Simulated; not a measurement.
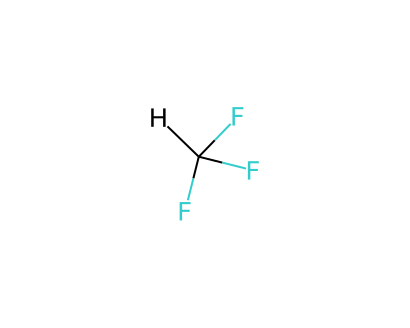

Skeletal drawing of a molecule.

**Transcribe the drawing into SMILES.**

FC(F)F

**What is the molecular formula?**

CHF3.

**An optimisation with PBE0-D4/def2-TZVP gave a structure of which point group?**

C3v.

More results for the same structure follow; atom numbers are the same in all pictures, views and colours differ. Computed geometry: PBE0-D4/def2-TZVP optimisation.

**Geometry**

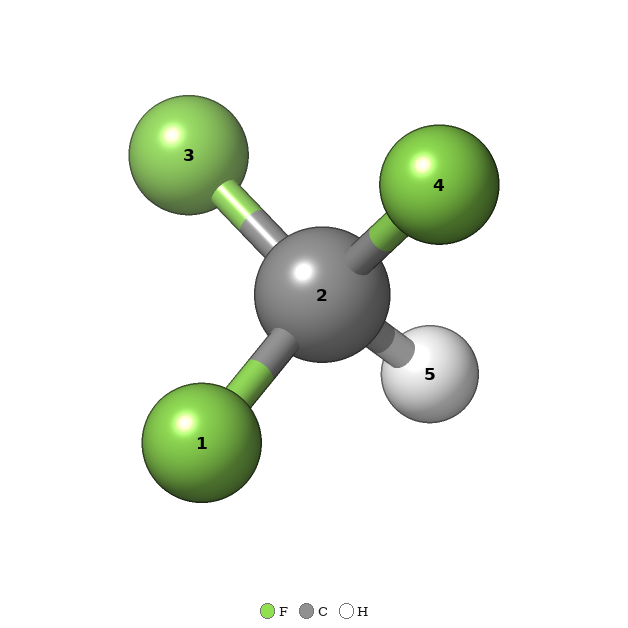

The atoms are numbered.

**Describe the coordination of atom 2.**

C2 has 4 neighbours (F1 at 1.33, F3 at 1.33, F4 at 1.33, H5 at 1.09 Å); the arrangement is tetrahedral.

**Levels of theory compared**

Program: an electronic-structure code.

Tabulate HOMO–LUMO gap (eV), vertical IP (eV) at these levels: B3LYP-D4/def2-TZVPP; PBE-D4/def2-TZVPP; PBE0-D4/def2-TZVPP; r2SCAN-D4/def2-TZVPP; ωB97M-V/def2-TZVPP; ωB97X-V/def2-TZVPP.

```csv
level,HOMO–LUMO gap (eV),vertical IP (eV)
B3LYP-D4/def2-TZVPP,12.64,14.36
PBE-D4/def2-TZVPP,10.56,13.66
PBE0-D4/def2-TZVPP,13.31,14.33
r2SCAN-D4/def2-TZVPP,11.96,13.95
ωB97M-V/def2-TZVPP,17.25,14.49
ωB97X-V/def2-TZVPP,17.81,14.51
```

**Dipole moment**

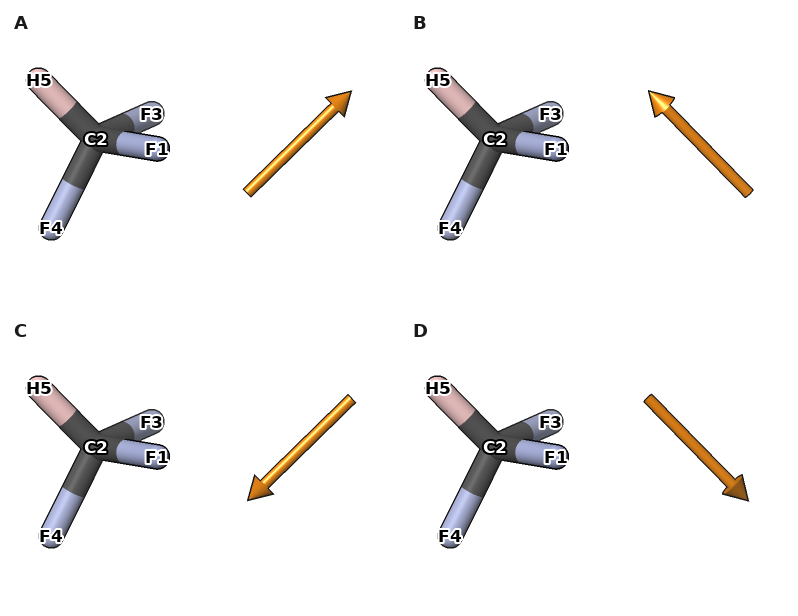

The same molecule four times, each with an arrow. Properties computed with RKS ωB97M-V/def2-TZVPP.

**Which arrow points along the dipole moment, from the negative to the positive end?**

B. The dipole moment is 1.56 D; it points from the side of F1, F3, F4 to the side of H5 (the outermost atoms at the two ends).

**Charges**

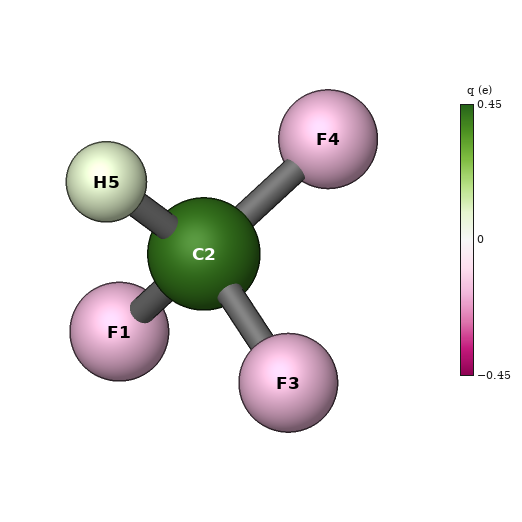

Atoms are coloured by their Mulliken charges. Properties computed with RKS ωB97M-V/def2-TZVPP.

List the Mulliken charges.

| atom | value (e) |
| --- | --- |
| F1 | −0.17 |
| C2 | 0.42 |
| F3 | −0.17 |
| F4 | −0.17 |
| H5 | 0.09 |

Mulliken values depend strongly on the basis set and can even reverse the polarity of a bond.

Timing: 13 timed runs behind this (inputs of 5 atoms) took 0.65 to 12 s of wall time each (median 2.4 s), on 4 threads of Arm Neoverse V2. Among them: PBE-D4/def2-TZVPP single point, 0.65 s; B3LYP-D4/def2-TZVPP single point, 0.85 s; PBE0-D4/def2-TZVPP, 1.9 s; B3LYP-D4/def2-TZVPP, 2.7 s; r2SCAN-D4/def2-TZVPP, 8 s; wB97M-V/def2-TZVPP, 12 s. Launch command: `dft run in.yaml --threads 4 --pin off --events-out ev --progress --plain --max-ram 10444MiB`. This isn't a like-for-like benchmark. The hosts were shared with other jobs. The program was a development build.
